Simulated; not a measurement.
## Single-point calculation of C3H2O

System: C3H2O, SMILES C#CC=O.
Method: revPBE0/aug-cc-pVDZ, RKS.

A bond length was changed on purpose from its optimised value.

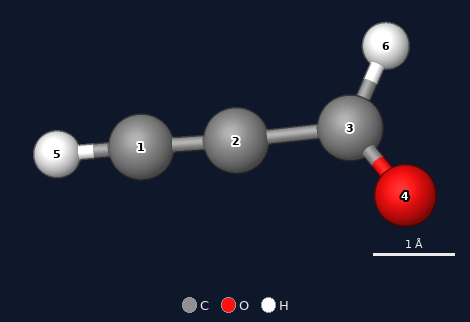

*The structure (ball-and-stick view, seen at a tilt; atoms are numbered from 1 in the order of the input).*

Results in brief

- outcome: converged
- total energy: −190.581596 hartree
- basis functions: 110
- SCF solution under orbital rotations: stable
- hardware: 1 thread of Arm Neoverse V2, 24 GiB of memory available, shared host
- wall time: 2.5 s
- peak memory: 0.17 GiB

Input
```yaml
basis:
  gaussian: {orbitals: aug-cc-pVDZ}
crystal:
  periodic: [false, false, false]
  atoms:
    - symbol: C
      position_ang: [-0.406445, 1.055344, -1.062170]
    - symbol: C
      position_ang: [-0.140545, 0.192644, -0.268970]
    - symbol: C
      position_ang: [0.228455, -0.807856, 0.704030]
    - symbol: O
      position_ang: [-0.363445, -1.842856, 0.859030]
    - symbol: H
      position_ang: [-0.657645, 1.809444, -1.771870]
    - symbol: H
      position_ang: [1.160000, -0.535700, 1.342000]
hamiltonian: {xc: {name: revPBE0}}
```

Launch command:
```bash
dft run job.yaml --threads 1 --pin off --max-ram 2610MiB --events-out events.jsonl --progress --plain --runs-dir runs
```

Log
```
Functional definition: revPBE0
  name "revPBE0"
  parameter a = 0.25
  parameter kappa = 1.245
  parameter beta = 0.06672455060314922
  exchange = (1 - a)*pbe_x(kappa = kappa, mu = beta*pi^2/3) + a*exact_x
  correlation = pbe_c(beta = beta)
984 factors; their error is unknown
mean field evaluation 1: about -5181.1931 eV, gradient 4.5e1 eV
mean field evaluation 2: about -5178.3551 eV, gradient 6.1e1 eV
mean field evaluation 4: about -5185.9642 eV, gradient 2.4e0 eV
mean field evaluation 8: about -5185.9782 eV, gradient 1.3e-1 eV
mean field evaluation 16: about -5185.9894 eV, gradient 3.4e-5 eV
mean field -5185.98935127 eV, -190.5815934695 hartree, gradient 3.4e-5 eV, S^2 0.000000; 0 other end points of the search recorded, 0 dependent functions left out
reference -5185.98941269 eV, -190.5815957266 hartree; 14, 14 occupied and 96, 96 virtual orbitals, 984 factors
Total energy: -5185.98941269 eV, -190.5815957266 hartree
```
